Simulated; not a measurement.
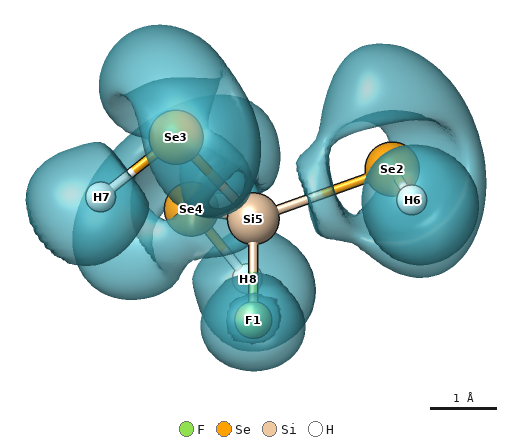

Figure 1: FH₃Se₃Si (SMILES F[Si]([SeH])([SeH])[SeH]). Isosurface of the electron localisation function at 0.75 (cyan), seen from one side. Only the valence region is drawn (cores and ρ < 0.01 e/Å³ removed).

Geometry: PBE0-D4/def2-SVP.

All numbers below come from isolated molecule in a Gaussian basis; Kohn-Sham density functional theory, functional PBE0.

Input file:

```
crystal:
  periodic: [false, false, false]
  atoms:
    - {symbol: F, position_ang: [-1.405240, -0.906330, -0.353184]}
    - {symbol: Se, position_ang: [-2.448356, -3.232080, -2.276668]}
    - {symbol: Se, position_ang: [-1.260534, -3.699499, 1.188336]}
    - {symbol: Se, position_ang: [1.088023, -2.584360, -1.433322]}
    - {symbol: Si, position_ang: [-1.041828, -2.455030, -0.686377]}
    - {symbol: H, position_ang: [-3.639821, -2.769206, -1.542496]}
    - {symbol: H, position_ang: [-0.426235, -2.775972, 1.978231]}
    - {symbol: H, position_ang: [0.872544, -1.521696, -2.431914]}
basis:
  gaussian: {orbitals: def2-SVPD}
hamiltonian: {xc: {name: PBE0}}
output: {forces: true, orbitals: {seedname: orbitals}}
```

Command:

```sh
dft run input.yaml --threads 2 --pin off --max-ram 6090MiB --events-out events.jsonl --progress --plain --runs-dir runs
```

> Where are the electrons localised?

The ELF exceeds this value in three regions around hydrogen nuclei, three regions on Se in which the atom's valence shell and bonds are merged and one region wrapped around F (its lone pairs, merged into a ring or cap).

Values along some short contacts:
Si–F (1.63 Å): the ELF peaks at about 0.85 in the valence shell of F, 0.7 Å from its nucleus, and is about 0.35 at the midpoint. Si–Se (2.26 Å): the ELF peaks at about 0.90 between the atoms: localised, covalent bonding.

Timing: the run behind this (8 atoms in its input) took 11 s of wall time on 2 threads of Arm Neoverse V2. The host was shared, so the time is rough. The program was a development build.
